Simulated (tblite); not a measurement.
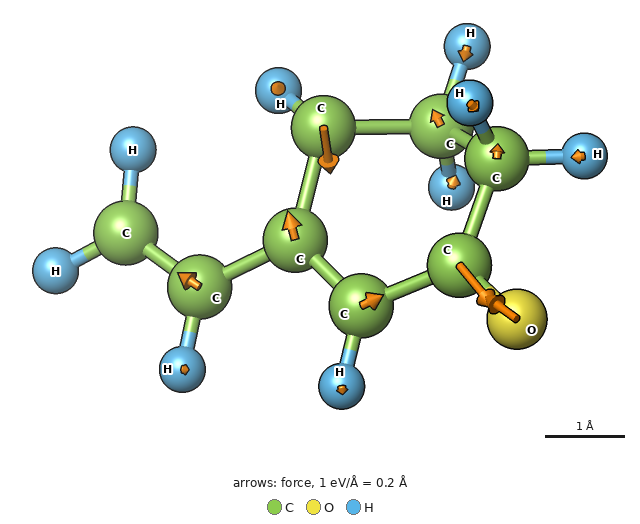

Starting geometry of C8H9O (multiplicity 2) with the computed forces as orange arrows. The picture is a ball-and-stick view, seen at a tilt.

Method: tblite 0.8.0, GFN2-xTB geometry optimisation, gas phase. 

> Is this structure relaxed? If not, where do the atoms go?

It isn't relaxed: the largest force vector, on a C atom, is 4.52 eV/Å. The final displacements have little in common with the starting forces (cosine between the two patterns 0.24). Over 119 geometry steps the energy falls by 125.0 kJ/mol. The atom that moves furthest after the best rigid fit is a C atom (0.75 Å). Largest moves by element: C 0.75 Å, H 0.73 Å, O 0.18 Å. Some distances before and after: C–C 1.487 → 1.375 Å, C–O 1.282 → 1.223 Å, C–C 1.352 → 1.403 Å, C–C 1.530 → 1.483 Å. Among the angles between lasting bonds that change: C–C–C 105.7° → 121.6°, C–C–H 112.0° → 120.3°, C–C–H 110.8° → 117.8°. Among other motions, torsion angles change about C–C by about 20°.

The GFN2-xTB geometry optimisation behind this (18 atoms in its input) took 0.84 s (wall time) on one thread of AMD EPYC 7B13, with a peak memory of 0.18 GiB. The host was shared, so the time is rough.
